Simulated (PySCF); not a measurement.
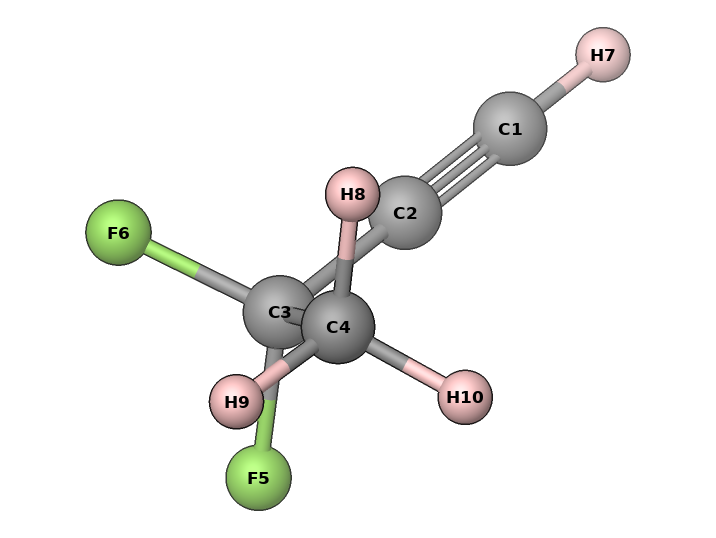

C3 lies behind C4. The molecule seen a little off the C4–C3 bond, C4 in front. Depth is shown by fading: the farther an atom, the more it takes the colour of the background. The computed structure is the end point of a PBE0-D3(BJ)/def2-SVP optimisation. No frequency run is at hand to confirm it as a minimum.

What is the torsion angle H8–C4–C3–F5? The sign is positive where the front bond must turn clockwise to cover the back bond.

−179°, antiperiplanar (anti). The bonds about C4–C3 are staggered.

Timing: the PBE0-D3(BJ)/def2-SVP geometry optimisation behind this (10 atoms in its input) needed 39 s (wall time) on one thread (processor not recorded).
